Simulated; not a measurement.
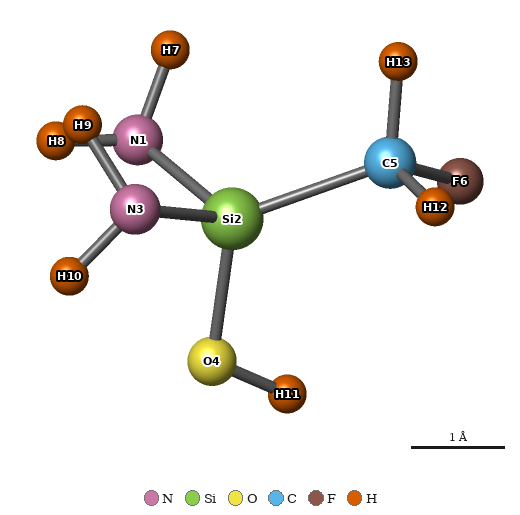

The starting structure (ball-and-stick view, seen on its broad side; atoms are numbered from 1 in the order of the input).

## Run report: CH₇FN₂OSi, geometry relaxation (part 1 of 2)

System: CH₇FN₂OSi, SMILES N[Si](N)(O)CF.
Method: RKS LDA/def2-SVP.

It belongs to a series of runs on one base structure; here: end point B relaxed. Figures and captions count atoms from 1; the log counts them from 0 in places.

The input
```yaml
crystal:
  periodic: [false, false, false]
  atoms:
    - { symbol: "N", position_ang: [0.2145, -0.8888, 1.3514] }
    - { symbol: Si, position_ang: [0.1018, -0.0719, -0.1514] }
    - { symbol: "N", position_ang: [1.7309, 0.1197, -0.3231] }
    - { symbol: O, position_ang: [-0.1795, -1.2886, -1.1798] }
    - { symbol: C, position_ang: [-0.9206, 1.439, -0.2701] }
    - { symbol: F, position_ang: [-2.2415, 1.1133, -0.1647] }
    - { symbol: H, position_ang: [0.04504, -0.16241, 2.0642] }
    - { symbol: H, position_ang: [1.12002, -1.19514, 1.43508] }
    - { symbol: H, position_ang: [2.1375, 0.1715, 0.6803] }
    - { symbol: H, position_ang: [2.1294, -0.744, -0.6792] }
    - { symbol: H, position_ang: [-1.1822, -1.3232, -1.4683] }
    - { symbol: H, position_ang: [-0.7719, 1.9787, -1.1861] }
    - { symbol: H, position_ang: [-0.763, 2.1779, 0.5413] }
basis:
  gaussian: { orbitals: def2-SVP }
hamiltonian:
  xc: lda
relax:
  f_tol: 0.015
  max_steps: 40
```

Machine: 2 threads of Intel Xeon (Sapphire Rapids), 16 GiB of memory available, shared host.

Run as:
```bash
dft run input.yaml --threads 2 --pin off --max-ram 3072MiB --backend cpu --events-out ev --progress --plain --runs-dir out
```

Output
```
The last accepted step is kept in [file] (removed where the run ends without a failure and the disk answers)
Engine: dft, x86_64-unknown-linux-gnu
Functional definition: SPW92
  exchange = slater_x
  correlation = pw_c
1395 factors; their error is unknown
mean field evaluation 1: about -16645.0671 eV, gradient 1.0e2 eV
mean field evaluation 2: about -16585.9369 eV, gradient 1.8e2 eV
mean field evaluation 4: about -16665.5162 eV, gradient 1.3e1 eV
mean field evaluation 8: about -16665.9179 eV, gradient 3.0e-1 eV
mean field evaluation 16: about -16665.8357 eV, gradient 7.5e-4 eV
mean field -16665.83571421 eV, -612.4581659881 hartree, gradient 2.8e-5 eV, S^2 0.000000; 0 other end points of the search recorded, 0 dependent functions left out
the calculation of the forces begins
reference -16665.83574592 eV, -612.4581671535 hartree; 29, 29 occupied and 94, 94 virtual orbitals, 1395 factors
relax step   1: F+E_penalty+E_count = -16665.83571421 eV  Δ(F+E_penalty+E_count) = +0.000e0 eV  max|allowed force component| = 5.050e0 eV/Å  Δτ_max = 0.0000 Å  (31 SCF iters, accepted)
these checks for a lower state are left out or cut short: starts, cluster_reference, orbital_swaps, neighbouring_geometries, increment
1395 factors; their error is unknown
mean field -16667.04224978 eV, -612.5025053525 hartree, gradient 8.8e-6 eV, S^2 0.000000; 0 other end points of the search recorded, 0 dependent functions left out
[... from here on the field's lines of each further geometry are left out, up to the last ...]
relax step   2: F+E_penalty+E_count = -16667.04224978 eV  Δ(F+E_penalty+E_count) = -1.207e0 eV  max|allowed force component| = 1.460e0 eV/Å  Δτ_max = 0.1947 Å  (37 SCF iters, accepted)
relax step   3: F+E_penalty+E_count = -16667.36244153 eV  Δ(F+E_penalty+E_count) = -3.202e-1 eV  max|allowed force component| = 5.658e-1 eV/Å  Δτ_max = 0.1950 Å  (28 SCF iters, accepted)
relax step   4: F+E_penalty+E_count = -16667.47359188 eV  Δ(F+E_penalty+E_count) = -1.112e-1 eV  max|allowed force component| = 4.761e-1 eV/Å  Δτ_max = 0.2000 Å  (29 SCF iters, accepted)
relax step   5: F+E_penalty+E_count = -16667.54227711 eV  Δ(F+E_penalty+E_count) = -6.869e-2 eV  max|allowed force component| = 6.576e-1 eV/Å  Δτ_max = 0.1941 Å  (28 SCF iters, accepted)
relax step   6: F+E_penalty+E_count = -16667.60647389 eV  Δ(F+E_penalty+E_count) = -6.420e-2 eV  max|allowed force component| = 4.901e-1 eV/Å  Δτ_max = 0.1846 Å  (29 SCF iters, accepted)
relax step   7: F+E_penalty+E_count = -16667.66043821 eV  Δ(F+E_penalty+E_count) = -5.396e-2 eV  max|allowed force component| = 2.506e-1 eV/Å  Δτ_max = 0.2000 Å  (35 SCF iters, accepted)
relax step   8: F+E_penalty+E_count = -16667.70019782 eV  Δ(F+E_penalty+E_count) = -3.976e-2 eV  max|allowed force component| = 6.253e-1 eV/Å  Δτ_max = 0.2000 Å  (34 SCF iters, accepted)
relax step   9: F+E_penalty+E_count = -16667.71607481 eV  Δ(F+E_penalty+E_count) = -1.588e-2 eV  max|allowed force component| = 3.339e-1 eV/Å  Δτ_max = 0.0465 Å  (29 SCF iters, accepted)
relax step  10: F+E_penalty+E_count = -16667.72841117 eV  Δ(F+E_penalty+E_count) = -1.234e-2 eV  max|allowed force component| = 1.939e-1 eV/Å  Δτ_max = 0.0630 Å  (30 SCF iters, accepted)
relax step  11: F+E_penalty+E_count = -16667.71530002 eV  Δ(F+E_penalty+E_count) = +1.311e-2 eV  max|allowed force component| = 1.111e0 eV/Å  Δτ_max = 0.0530 Å  (29 SCF iters, rejected (line search))
relax step  12: F+E_penalty+E_count = -16667.73242423 eV  Δ(F+E_penalty+E_count) = -4.013e-3 eV  max|allowed force component| = 5.394e-2 eV/Å  Δτ_max = 0.0254 Å  (31 SCF iters, accepted)
relax step  13: F+E_penalty+E_count = -16667.73650261 eV  Δ(F+E_penalty+E_count) = -4.078e-3 eV  max|allowed force component| = 6.445e-2 eV/Å  Δτ_max = 0.1000 Å  (29 SCF iters, accepted)
relax step  14: F+E_penalty+E_count = -16667.73610093 eV  Δ(F+E_penalty+E_count) = +4.017e-4 eV  max|allowed force component| = 8.045e-2 eV/Å  Δτ_max = 0.0640 Å  (30 SCF iters, rejected (line search))
relax step  15: F+E_penalty+E_count = -16667.73795034 eV  Δ(F+E_penalty+E_count) = -1.448e-3 eV  max|allowed force component| = 3.791e-2 eV/Å  Δτ_max = 0.0309 Å  (29 SCF iters, accepted)
relax step  16: F+E_penalty+E_count = -16667.73895011 eV  Δ(F+E_penalty+E_count) = -9.998e-4 eV  max|allowed force component| = 5.766e-2 eV/Å  Δτ_max = 0.0741 Å  (30 SCF iters, accepted)
relax step  17: F+E_penalty+E_count = -16667.73942113 eV  Δ(F+E_penalty+E_count) = -4.710e-4 eV  max|allowed force component| = 3.088e-2 eV/Å  Δτ_max = 0.0225 Å  (30 SCF iters, accepted)
relax step  18: F+E_penalty+E_count = -16667.73996612 eV  Δ(F+E_penalty+E_count) = -5.450e-4 eV  max|allowed force component| = 3.223e-2 eV/Å  Δτ_max = 0.0428 Å  (29 SCF iters, accepted)
the calculation of the forces begins
reference -16667.74011260 eV, -612.5281513381 hartree; 29, 29 occupied and 94, 94 virtual orbitals, 1395 factors
relax step  19: F+E_penalty+E_count = -16667.74007822 eV  Δ(F+E_penalty+E_count) = -1.121e-4 eV  max|allowed force component| = 1.340e-2 eV/Å  Δτ_max = 0.0213 Å  (30 SCF iters, accepted)
1395 factors; their error is unknown
mean field evaluation 160: about -16667.8225 eV, gradient 1.3e-1 eV
```

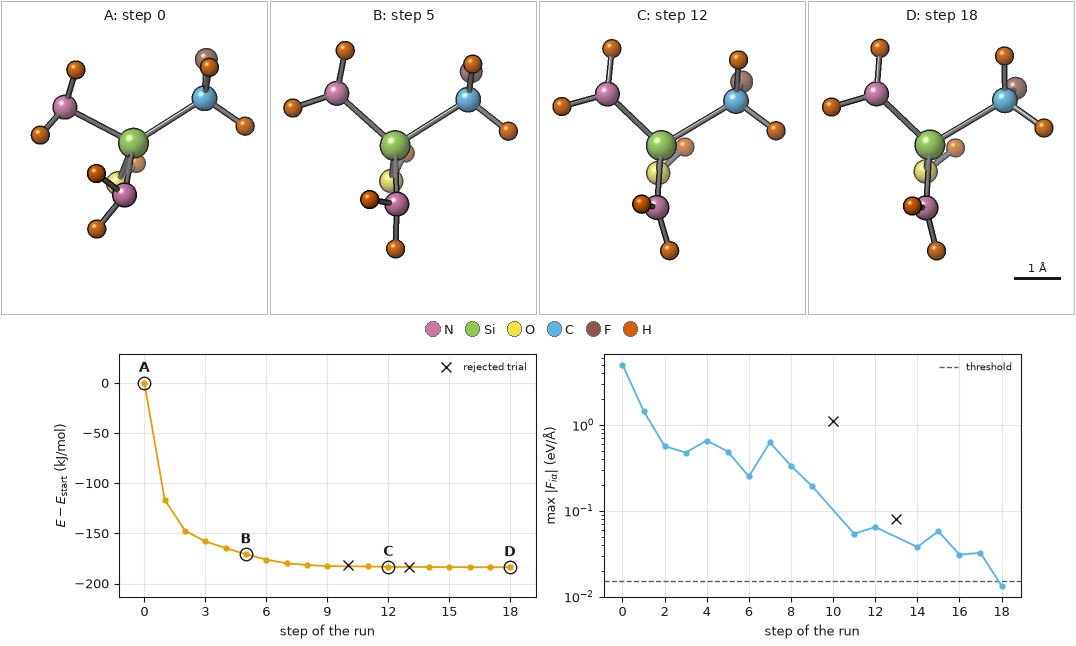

Frames of the relaxation (ball-and-stick view, seen at a tilt) above the curves, on which the letters mark them (the first geometry is step 0 here and step 1 in the log).

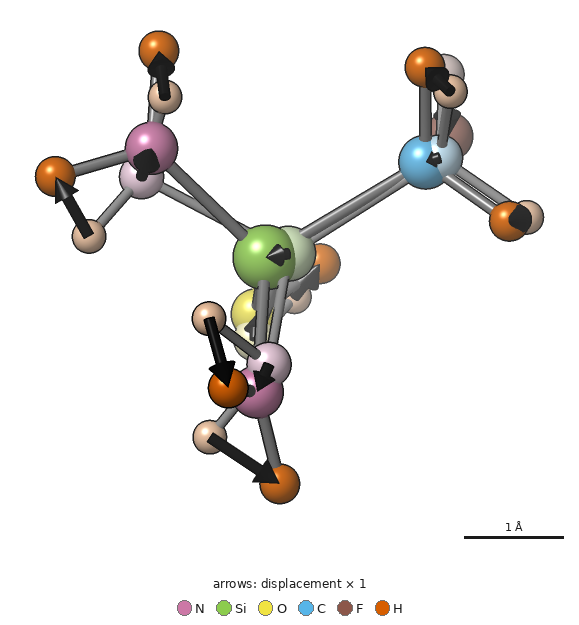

Start (faint) and end (solid) with the displacements as black arrows, at true length (ball-and-stick view, seen at a tilt). The two geometries are laid on each other by the best rigid fit. The largest move after the best rigid fit is that of H10, 0.86 Å. Largest moves by element: H 0.86 Å, F 0.70 Å, N 0.52 Å, O 0.28 Å, Si 0.27 Å, C 0.15 Å. Among the contacts that change: Si2–C5 1.828 → 1.903 Å, N1–H8 0.960 → 1.025 Å, N3–H9 1.084 → 1.020 Å, O4–H11 1.044 → 0.983 Å. Among the angles that change: O4–Si2–C5 118.9° → 99.5°, N1–Si2–O4 102.1° → 121.1°, Si2–N3–H9 106.2° → 123.3°. The energy falls by 183.7 kJ/mol in 18 geometry steps. The largest force component goes from 5.1 to 0.013 eV/Å. The line search rejected the trial steps at points 10, 13 (counted from 0) and went back. (Atoms are counted from 1 in the order of the input.)

```
mean field -16667.74007822 eV, -612.5281500744 hartree, gradient 2.5e-5 eV, S^2 0.000000; 1 other end points of the search recorded, 0 dependent functions left out
the calculation of the forces begins
reference -16667.74011260 eV, -612.5281513381 hartree; 29, 29 occupied and 94, 94 virtual orbitals, 1395 factors
Total energy: -16667.74011260 eV, -612.5281513381 hartree
Atom 0 at     0.291893    -0.512495     1.688605 Å, force     0.001617    -0.001122    -0.001374 eV/Å
Atom 1 at     0.280204    -0.197161     0.002109 Å, force     0.006167     0.001228     0.001647 eV/Å
Atom 2 at     1.911875    -0.074098    -0.470787 Å, force     0.001123    -0.002987    -0.002290 eV/Å
Atom 3 at    -0.423625    -1.262207    -1.066175 Å, force    -0.010421     0.009463    -0.000210 eV/Å
Atom 4 at    -0.873945     1.296477    -0.236598 Å, force     0.001987     0.011372    -0.000679 eV/Å
Atom 5 at    -2.064584     0.823323    -0.787283 Å, force    -0.004025     0.001593    -0.001410 eV/Å
Atom 6 at    -0.547178    -0.325922     2.245280 Å, force    -0.002533    -0.000037     0.001064 eV/Å
Atom 7 at     0.808407    -1.319182     2.053106 Å, force    -0.000312     0.001181    -0.001959 eV/Å
Atom 8 at     2.655673     0.228907     0.158419 Å, force     0.000681     0.001262    -0.000425 eV/Å
Atom 9 at     2.221933    -0.314862    -1.413611 Å, force    -0.000686     0.000701     0.003176 eV/Å
Atom 10 at    -1.309228    -0.898411    -1.291158 Å, force     0.007778    -0.004283     0.003347 eV/Å
Atom 11 at    -0.424940     2.038054    -0.940677 Å, force    -0.005093    -0.011011     0.012510 eV/Å
Atom 12 at    -1.106024     1.843627     0.708350 Å, force     0.003717    -0.007362    -0.013396 eV/Å
Dipole moment:     0.273421     0.177253     0.300787 e Å
```

Trajectory as extended XYZ (Å, eV, eV/Å), 17 of the 19 frames kept, from step=1 to step=19
```
13
Properties=species:S:1:pos:R:3:forces:R:3 step=1 energy=-16665.83571
N     0.2145   -0.8888    1.3514   -5.0505   1.8165   1.7107
Si    0.1018   -0.0719   -0.1514    0.0184  -1.3668   1.0193
N     1.7309    0.1197   -0.3231    4.1084   1.6954   0.9221
O    -0.1795   -1.2886   -1.1798   -3.7661  -0.6079  -2.5469
C    -0.9206    1.4390   -0.2701   -0.8674   0.2141   1.2948
F    -2.2415    1.1133   -0.1647   -1.0352  -0.5470  -0.1851
H     0.0450   -0.1624    2.0642   -0.0316  -0.5157   0.6293
H     1.1200   -1.1951    1.4351    3.0884  -1.3154   0.4457
H     2.1375    0.1715    0.6803   -0.5125   0.3375  -2.0334
H     2.1294   -0.7440   -0.6792    0.3471  -0.3185  -0.7163
H    -1.1822   -1.3232   -1.4683    2.5403  -0.1729   0.6175
H    -0.7719    1.9787   -1.1861    0.4662   0.6351  -1.3561
H    -0.7630    2.1779    0.5413    0.6944   0.1456   0.1983
13
Properties=species:S:1:pos:R:3:forces:R:3 step=2 energy=-16667.04225
N     0.0894   -0.8709    1.4395   -1.0217   1.0781   0.1053
Si    0.1411   -0.1026   -0.1291    0.1151  -1.2098   0.7804
N     1.7978    0.1643   -0.3929    1.4252   0.4281   0.4541
O    -0.2181   -1.2709   -1.2303   -1.4604   0.0156  -0.9149
C    -0.9210    1.4128   -0.2501   -0.5169   0.2432   0.3322
F    -2.2540    1.0696   -0.1729   -0.1330  -0.1688  -0.0580
H    -0.0496   -0.1622    2.1741   -0.0864  -0.2832   0.2914
H     1.0093   -1.2832    1.5689    0.3563  -0.4137   0.2787
H     2.2468    0.2538    0.5481   -0.0997   0.1947  -0.7465
H     2.2165   -0.6798   -0.8033    0.1035   0.0834  -0.4008
H    -1.1862   -1.3086   -1.4625    0.9452  -0.0998   0.2006
H    -0.7396    1.9503   -1.1981    0.1704   0.1211  -0.3786
H    -0.7118    2.1536    0.5582    0.2024   0.0110   0.0561
13
Properties=species:S:1:pos:R:3:forces:R:3 step=3 energy=-16667.36244
N     0.0091   -0.8301    1.4970    0.5378   0.1920  -0.3507
Si    0.1767   -0.1395   -0.1065   -0.0952  -0.4256   0.3701
N     1.8429    0.1999   -0.4291    0.1298  -0.4311  -0.0536
O    -0.2476   -1.2482   -1.2715    0.2728   0.2217   0.0628
C    -0.9121    1.3860   -0.2372   -0.0721   0.0433  -0.0580
F    -2.2441    1.0232   -0.1757    0.0904  -0.0128  -0.0025
H    -0.1100   -0.1436    2.2530   -0.1229  -0.0868   0.0633
H     0.8800   -1.3698    1.6864   -0.5658   0.0694   0.1268
H     2.3423    0.2918    0.4657    0.1637   0.1301  -0.1124
H     2.2806   -0.5898   -0.9405   -0.0715   0.4074  -0.0653
H    -1.1987   -1.2965   -1.4527   -0.2659  -0.0403  -0.0016
H    -0.7112    1.9102   -1.2054    0.0147  -0.0479   0.0251
H    -0.6874    2.1324    0.5662   -0.0159  -0.0192  -0.0040
13
Properties=species:S:1:pos:R:3:forces:R:3 step=4 energy=-16667.47359
N    -0.0012   -0.8002    1.5085    0.4761   0.2186  -0.1193
Si    0.1974   -0.1405   -0.0925    0.0231  -0.1587   0.1429
N     1.8573    0.1990   -0.4540    0.0807  -0.4321   0.0313
O    -0.2449   -1.2321   -1.2682   -0.0574   0.1199   0.0390
C    -0.8931    1.3919   -0.2287   -0.0047  -0.0655  -0.0134
F    -2.2135    0.9840   -0.2912    0.0249   0.0551   0.0258
H    -0.2179   -0.1395    2.2658   -0.1137  -0.0813  -0.0472
H     0.8175   -1.3688    1.7911   -0.4060   0.0157  -0.0001
H     2.4347    0.2144    0.3969    0.0649   0.1171  -0.1052
H     2.2782   -0.4828   -1.1094   -0.1315   0.3236   0.0153
H    -1.2073   -1.3758   -1.3508    0.0825   0.0555   0.0461
H    -0.6350    1.9771   -1.1472    0.0104  -0.1023   0.0139
H    -0.7517    2.0995    0.6293   -0.0493  -0.0656  -0.0292
```

The LDA/def2-SVP relaxation behind this (13 atoms in its input) took 26 s of wall time on 2 threads of Intel Xeon Platinum 8488C (Sapphire Rapids). The machine was shared, so the time is rough. The program was a development build.
